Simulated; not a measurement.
# quartet BNH3: levels of theory compared

Wanted: a comparison of 6 runs (U-r2SCAN/STO-3G, U-wB97X/STO-3G, UBLYP/STO-3G, UHSE06/STO-3G, UCCSDT(Q)/STO-3G, UCCSDTQ/STO-3G) of quartet BNH3. 

The calculation is run with an electronic-structure code.

53 further runs of the same task are left out: 53 set aside as unsound or not needed.

## (1) The structure to begin with

BNH3 has 5 atoms, charge 0, and is taken as a quartet. SMILES of the parent species: `B[NH]`. The shape is that of a PBE0-D4/def2-TZVP optimisation. That shape belongs to the parent species and isn't relaxed for this state.

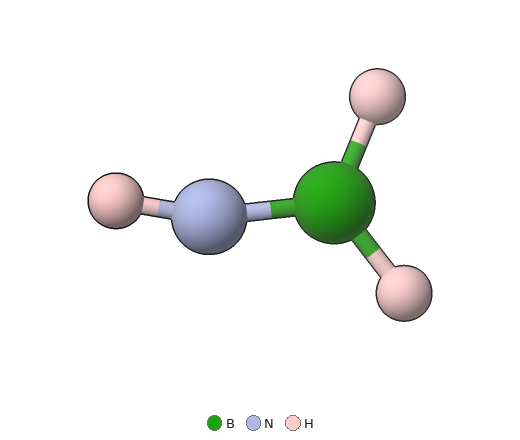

The structure, seen from a chosen angle (boron green, nitrogen light blue, hydrogen pink).

## (2) A single-point energy at U-r2SCAN/STO-3G (run 1)

The input, molecule.yaml:

```yaml
crystal:
  periodic: [false, false, false]
  atoms:
    - {symbol: B, position_ang: [-0.310800, -0.370100, -0.091600]}
    - {symbol: N, position_ang: [0.531200, 0.655200, -0.019800]}
    - {symbol: H, position_ang: [-0.414800, -1.107400, 0.862500]}
    - {symbol: H, position_ang: [-0.964100, -0.573100, -1.081900]}
    - {symbol: H, position_ang: [1.208400, 1.321700, 0.289300]}
basis:
  gaussian:
    orbitals: STO-3G
magnetization:
  spin_polarized: true
  initial_magnetization: 3
hamiltonian:
  xc: r2scan
accuracy: high
```

Command:

```bash
dft run molecule.yaml --threads 1 --pin off --max-ram 2610MiB --events-out events.jsonl --progress --plain --runs-dir runs
```

The program printed:

```text
Warning: RAYON_NUM_THREADS=1 ignored (pool sized by the plan → 1); use --threads N
Functional definition: r2SCAN
  name "r2SCAN"
  parameter k0 = 0.174
  parameter k1 = 0.065
  parameter a1 = 4.9479
  exchange = r2scan_x(k0 = k0, k1 = k1, a1 = a1)
  correlation = r2scan_c
207 factors; integrals over basis functions are off by at most 9.2e-9 eV
mean field evaluation 1: about -2176.7206 eV, gradient 8.5e0 eV
mean field evaluation 2: about -2176.3611 eV, gradient 1.1e1 eV
mean field evaluation 4: about -2177.4057 eV, gradient 3.7e-1 eV
mean field evaluation 8: about -2177.3628 eV, gradient 8.7e-3 eV
mean field evaluation 16: about -2177.3628 eV, gradient 1.9e-7 eV
mean field -2177.36281856 eV, -80.0166077125 hartree, gradient 8.0e-8 eV, S^2 3.758482; 0 other end points of the search recorded, 0 dependent functions left out
reference -2177.36281936 eV, -80.0166077418 hartree; 9, 6 occupied and 4, 7 virtual orbitals, 207 factors
Total energy: -2177.36281936 eV, -80.0166077418 hartree
```

Wall time 2.8 s (1 thread of Arm Neoverse V1, shared host); peak memory 0.18 GiB.

## (3) A single-point energy at U-wB97X/STO-3G (run 2)

The input, input.yaml:

```yaml
crystal:
  periodic: [false, false, false]
  atoms:
    - {symbol: B, position_ang: [-0.310800, -0.370100, -0.091600]}
    - {symbol: N, position_ang: [0.531200, 0.655200, -0.019800]}
    - {symbol: H, position_ang: [-0.414800, -1.107400, 0.862500]}
    - {symbol: H, position_ang: [-0.964100, -0.573100, -1.081900]}
    - {symbol: H, position_ang: [1.208400, 1.321700, 0.289300]}
basis:
  gaussian:
    orbitals: STO-3G
magnetization:
  spin_polarized: true
  initial_magnetization: 3
hamiltonian:
  xc: {name: wB97X}
accuracy: high
```

Command:

```bash
dft run input.yaml --threads 1 --pin off --max-ram 2610MiB --events-out events.jsonl --progress --plain --runs-dir runs
```

The program printed:

```text
Warning: RAYON_NUM_THREADS=1 ignored (pool sized by the plan → 1); use --threads N
Functional definition: wB97X
  name "wB97X"
  parameter omega = 0.3/bohr
  parameter cx = 0.157706
  parameter cx1 = 0.726479
  parameter cx2 = 1.04760
  parameter cx3 = -5.70635
  parameter cx4 = 13.2794
  parameter css1 = -4.33879
  parameter css2 = 18.2308
  parameter css3 = -31.7430
  parameter css4 = 17.2901
  parameter cos1 = 2.37031
  parameter cos2 = -11.3995
  parameter cos3 = 6.58405
  parameter cos4 = -3.78132
  exchange = spin_sum(e_x_unif_sr(omega)*poly(b97_u_x, 1 - cx, cx1, cx2, cx3, cx4)) + cx*exact_x_sr(omega)
      + exact_x_lr(omega)
  correlation = spin_sum(e_c_pw_same_spin*poly(b97_u_same, 1, css1, css2, css3, css4))
      + integral(e_c_pw_opposite_spin*poly(b97_u_opposite, 1, cos1, cos2, cos3, cos4))
207 factors; integrals over basis functions are off by at most 9.2e-9 eV
123 factors; integrals over basis functions are off by at most 9.8e-10 eV
mean field evaluation 1: about -2177.0656 eV, gradient 9.3e0 eV
mean field evaluation 2: about -2177.7003 eV, gradient 2.8e0 eV
mean field evaluation 4: about -2177.7509 eV, gradient 1.2e-1 eV
mean field evaluation 8: about -2177.7220 eV, gradient 4.1e-3 eV
mean field evaluation 16: about -2177.7220 eV, gradient 3.9e-6 eV
mean field -2177.72199157 eV, -80.0298070771 hartree, gradient 4.7e-8 eV, S^2 3.756357; 0 other end points of the search recorded, 0 dependent functions left out
reference -2177.72199019 eV, -80.0298070265 hartree; 9, 6 occupied and 4, 7 virtual orbitals, 207 factors
Total energy: -2177.72199019 eV, -80.0298070265 hartree
```

It took 6.6 s on 1 thread of Arm Neoverse V1, shared host; peak memory 0.31 GiB.

Runs 3 to 5 aren't shown in full; the table further down has their settings and results.

## (4) The energy at UCCSDTQ/STO-3G (run 6)

input.yaml: that of step 3 with these lines changed.

```diff
@@ -9,9 +9,6 @@
 basis:
-  gaussian:
-    orbitals: STO-3G
-magnetization:
-  spin_polarized: true
-  initial_magnetization: 3
-hamiltonian:
-  xc: {name: wB97X}
+  gaussian: {orbitals: STO-3G}
+magnetization: {spin_polarized: true, initial_magnetization: 3}
+correlation: {method: ccsdtq, frozen_orbitals: {B: 1, H: 0, "N": 1}}
 accuracy: high
+scf: {omitted_lower_state_checks: [cluster_reference, increment]}
```

Command:

```bash
dft run input.yaml --threads 1 --pin off --max-ram 2610MiB --events-out events.jsonl --progress --plain --runs-dir runs
```

The program printed:

```text
Warning: RAYON_NUM_THREADS=1 ignored (pool sized by the plan → 1); use --threads N
Functional definition: HF
  name "HF"
  exchange = exact_x
  correlation = 0
these checks for a lower state are left out or cut short: cluster_reference, increment
207 factors; integrals over basis functions are off by at most 9.2e-9 eV
mean field evaluation 1: about -2164.5351 eV, gradient 1.2e1 eV
mean field evaluation 2: about -2164.5866 eV, gradient 1.2e1 eV
mean field evaluation 4: about -2165.5206 eV, gradient 1.0e0 eV
mean field evaluation 8: about -2165.5453 eV, gradient 1.2e-2 eV
mean field -2165.54532973 eV, -79.5823230082 hartree, gradient 2.2e-8 eV, S^2 3.770995; 0 other end points of the search recorded, 0 dependent functions left out
2 core orbitals not correlated: weight in the atoms' cores, before any rotation towards them, 1.000 or more for the frozen orbitals, at most 0.000 for the correlated occupied ones
reference -2165.54532973 eV, -79.5823230082 hartree; 7, 4 occupied and 4, 7 virtual orbitals, 207 factors
second order -1.38548418 eV of doubles, -0.00000000 eV of singles
cycle   1  -1.82167028 eV  change   -4.4e-1 eV  update   5.7e-2
cycle   2  -2.14021897 eV  change   -3.2e-1 eV  update   3.1e-2
cycle   3  -2.18502184 eV  change   -4.5e-2 eV  update   1.3e-2
cycle   4  -2.19352006 eV  change   -8.5e-3 eV  update   4.4e-3
cycle   5  -2.19457580 eV  change   -1.1e-3 eV  update   2.1e-3
cycle   6  -2.19308550 eV  change    1.5e-3 eV  update   8.3e-4
cycle   7  -2.19319174 eV  change   -1.1e-4 eV  update   4.1e-4
cycle   8  -2.19355612 eV  change   -3.6e-4 eV  update   1.9e-4
cycle   9  -2.19349277 eV  change    6.3e-5 eV  update   7.0e-5
cycle  10  -2.19350884 eV  change   -1.6e-5 eV  update   3.0e-5
cycle  11  -2.19350429 eV  change    4.5e-6 eV  update   1.5e-5
cycle  12  -2.19351362 eV  change   -9.3e-6 eV  update   7.3e-6
cycle  13  -2.19351586 eV  change   -2.2e-6 eV  update   2.9e-6
cycle  14  -2.19351361 eV  change    2.2e-6 eV  update   1.3e-6
cycle  15  -2.19351326 eV  change    3.5e-7 eV  update   5.2e-7
cycle  16  -2.19351316 eV  change    1.0e-7 eV  update   2.6e-7
cycle  17  -2.19351327 eV  change   -1.2e-7 eV  update   1.3e-7
cycle  18  -2.19351341 eV  change   -1.4e-7 eV  update   7.1e-8
cycle  19  -2.19351346 eV  change   -4.8e-8 eV  update   3.4e-8
cycle  20  -2.19351345 eV  change    6.3e-9 eV  update   1.7e-8
cycle  21  -2.19351343 eV  change    2.5e-8 eV  update   1.2e-8
cycle  22  -2.19351342 eV  change    1.3e-8 eV  update   6.2e-9
cycle  23  -2.19351341 eV  change    1.8e-9 eV  update   2.9e-9
cycle  24  -2.19351341 eV  change  -5.2e-10 eV  update   1.4e-9
cycle  25  -2.19351342 eV  change  -5.4e-10 eV  update  6.5e-10
Total energy: -2167.73884314 eV, -79.6629331394 hartree
Checks for a lower state left out: cluster_reference, increment
```

It took 17 s on 1 thread of Arm Neoverse V1, shared host; peak memory 0.17 GiB.

## (5) The series

```tsv
run	level	frozen core orbitals	energy (Eh)	⟨S²⟩	wall time
1	U-r2SCAN/STO-3G	–	-80.016608	3.758	2.8 s
2	U-wB97X/STO-3G	–	-80.029807	3.756	6.6 s
3	UBLYP/STO-3G	–	-80.004443	3.754	1.1 s
4	UHSE06/STO-3G	–	-79.951435	3.756	1.5 s
5	UCCSDT(Q)/STO-3G	2	-79.662938	3.771	0.64 s
6	UCCSDTQ/STO-3G	2	-79.662933	3.771	17 s
```

## (6) Summary of results

| quantity | value |
| --- | --- |
| run 6: total energy | -79.66293 Eh |
| run 6: correlation energy (2 core orbitals frozen) | -80.6 mEh |
| run 6: ⟨S²⟩ of the reference determinant | 3.771 |
| run 6: T1 diagnostic | 0.018 |

**Reading.** Totals of different functionals can't be ranked against each other. In runs 1, 2, 3, 4, 5, 6 the basis is minimal, so the values are rough. All runs together took 29 s, the longest 17 s.
